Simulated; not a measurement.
# Band structure of InTe

A single layer of InTe with a hexagonal cell, 5.6 Å from its lowest to its highest nuclei, a = 4.387 Å in the plane. The bands below were computed with PBE (a plane-wave cutoff of 420 eV and 12 × 12 × 1 k-points). Dots are the computed points. Zero is the top of the valence band.

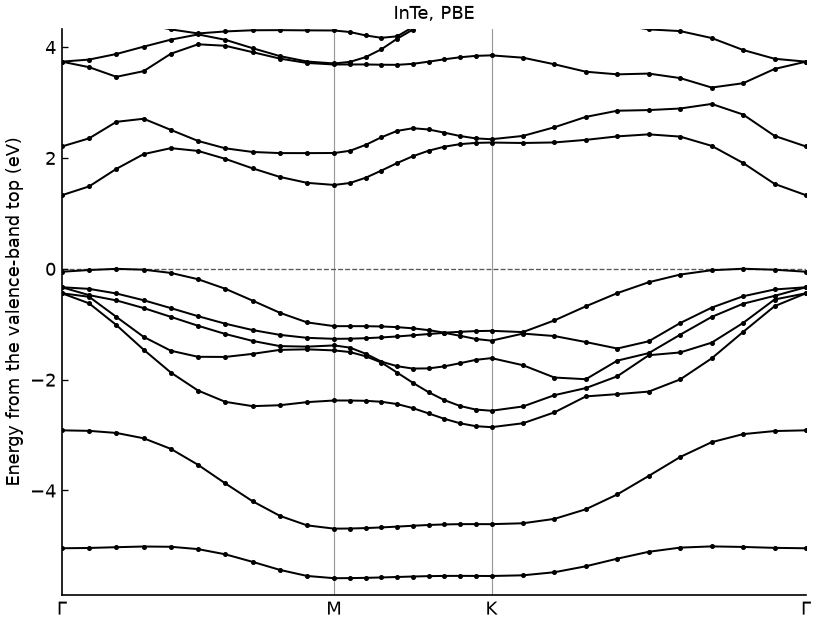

## Read from the plot

1. Where on the path does the valence band peak?
2. Where does the lowest empty state lie?
3. Is the gap on this path direct, and how large is it?

## Answers

1. Between Γ and K (about 20 % of the way from Γ). Another maximum, between Γ and M (about 20 % of the way from Γ), lies only 2 meV lower.
2. At Γ.
3. Indirect, 1.33 eV; the smallest vertical gap is 1.38 eV.

PBE as a rule gives too small a gap, so the measured one is probably larger. Spin–orbit coupling is left out.

Run time: 36 s on 1 × NVIDIA H100 80GB HBM3 (shared by up to 6 runs) with 3 threads of AMD EPYC 7R13 (Zen 3), shared host (SCF and bands, PBE, InTe, 4 atoms, k-mesh 12×12×1, cutoff 420 eV).
